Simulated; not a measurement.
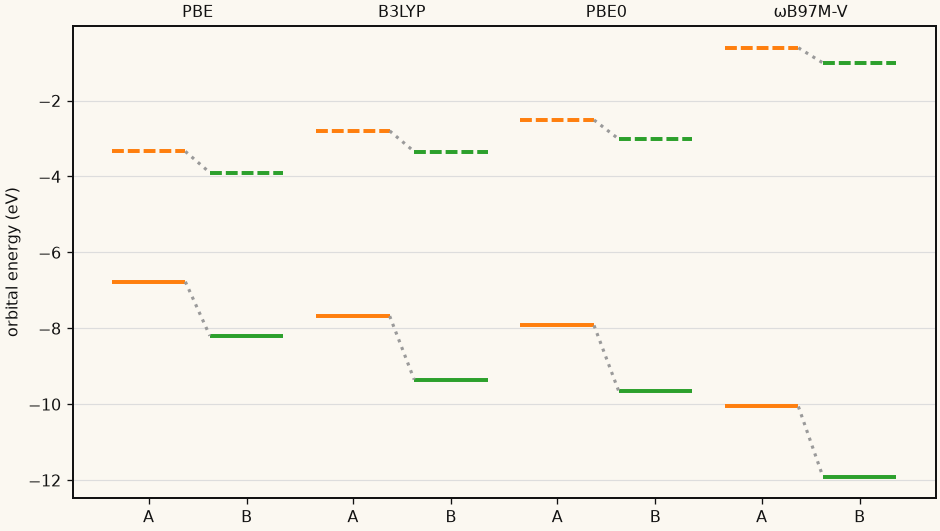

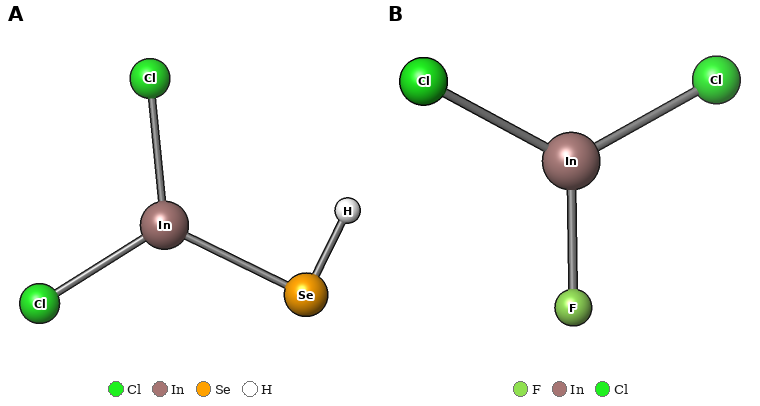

One change: A, InHSeCl₂ (SMILES [Cl][In]([Cl])[SeH]), becomes B, InCl₂F (SMILES [F][In]([Cl])[Cl]). SeH on In is replaced by F. HOMO (solid) and LUMO (dashed) computed in def2-TZVPP at PBE0-D4/def2-TZVP geometries, both minima by their frequencies, gas phase.

**What does the change do to HOMO and LUMO?**

PBE: the HOMO falls by 1.42 eV, the LUMO falls by 0.56 eV, and the separation goes from 3.43 to 4.30 eV. B3LYP: the HOMO falls by 1.67 eV, the LUMO falls by 0.54 eV, and the separation goes from 4.88 to 6.01 eV. PBE0: the HOMO falls by 1.72 eV, the LUMO falls by 0.50 eV, and the separation goes from 5.41 to 6.63 eV. ωB97M-V: the HOMO falls by 1.85 eV, the LUMO falls by 0.40 eV, and the separation goes from 9.45 to 10.90 eV.

**Do the functionals agree on the effect?**

They agree on the direction for both levels; the HOMO shift lies between −1.85 and −1.42 eV and the LUMO shift between −0.56 and −0.40 eV, while the separations themselves differ by up to 6.6 eV between functionals.

Caveats: core potentials past krypton; spin-orbit coupling is left out, and with In it can shift these values.
